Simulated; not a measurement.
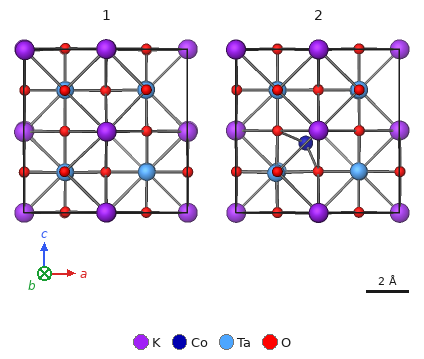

Two geometries of a defect cell of composition K₇CoTa₈O₂₄, drawn at one scale. One is the start of a relaxation, the other its converged end. Style: ball-and-stick. Shown: the cell of the calculation (origin shifted), along the b axis.

Level of theory: DFT, PBEsol, PAW, plane waves. Settings: plane-wave cutoff 420 eV; k-point mesh 1 × 1 × 1; mesh shifted by (0.25, 0.25, 0.25); collinear spin; atoms relaxed in a fixed cell; force threshold 0.03 eV/Å; at most 80 steps.

Q: Which geometry has the lower energy?

A: Structure 2 is the relaxed one. After 9 geometry steps the energy has fallen by 1.360 eV per cell of the calculation. Largest force component: 1 eV/Å at the start, 0.014 eV/Å at the end. The largest move is that of the Co atom, 1.02 Å along [−1 −1 −1]. Largest moves by element: Co 1.02 Å, O 0.08 Å, Ta 0.08 Å, K 0.08 Å. The lattice vectors keep their values. Among the contacts that change: Co–Ta 3.462 → 2.519 Å, Co–O 2.820 → 2.026 Å, Co–O 2.785 → 2.028 Å, K–Ta 3.529 → 3.402 Å. New bonds form: Co–O (2.79 → 2.03 Å), Co–O (2.81 → 2.03 Å), Co–O (2.82 → 2.03 Å), Co–Ta (3.46 → 2.52 Å). Among the angles between lasting bonds that change: O–Ta–O 179.7° → 173.9°, O–Ta–O 179.0° → 173.7°, O–Ta–O 89.0° → 94.1°.

Limits of the set-up: the periodic images lie only 8.0 Å apart, so the values are limited by the cell's size.

A run of the PBEsol relaxation behind this (40 atoms in its input) took 71 s of wall time on 7 threads of Arm Neoverse V2. Launch command: `dft run in.yaml --threads 7 --pin off --max-ram 13300MiB --runs-dir r --events-out ev --progress --plain`. The host was shared with other jobs. The program was a development build.
